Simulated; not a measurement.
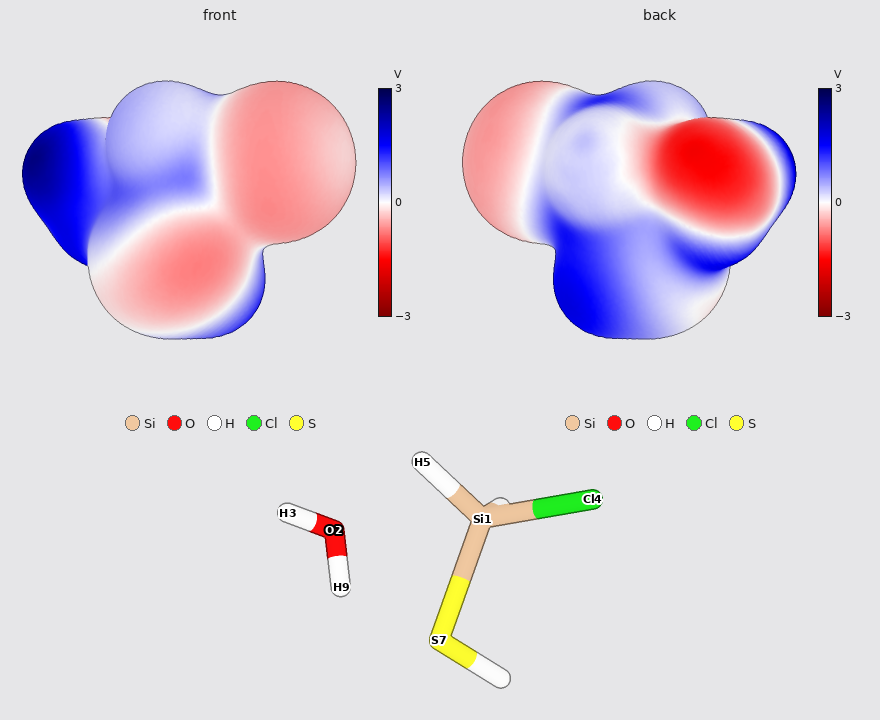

Figure. ClH3SSi···H2O. The electrostatic potential painted on the density surface at 0.002 e/bohr³, seen from the front and from behind; the colour scale runs from red (negative) to blue (positive). The bare structure is drawn below in the same view.

Level of theory: RKS PBE0/def2-SVP.

```xyz
9

Si    0.6119    0.2839   -0.2285
O    -0.7250   -0.0932    2.3422
H    -1.5288    0.4374    2.3810
Cl    1.5123    0.3114   -2.1020
H    -0.8131    0.6372   -0.4227
H     0.8794   -1.0595    0.3317
S     1.4621    1.8543    0.9822
H     2.6896    1.2930    1.0458
H    -0.0313    0.5304    2.6006
```

Q: Describe the electrostatic potential map.

A: The most negative region (about −1.5 V, or −35 kcal/mol for a unit charge) lies over O2, the most positive (about +2.4 V, or +55 kcal/mol for a unit charge) over H3. O2 is a likely acceptor of a hydrogen bond.

A run of the PBE0/def2-SVP relaxation behind this (9 atoms in its input) took 29 s (wall time) on 2 threads of Arm Neoverse V2, with a peak memory of 0.19 GiB. The host was shared, and the program was a development build.
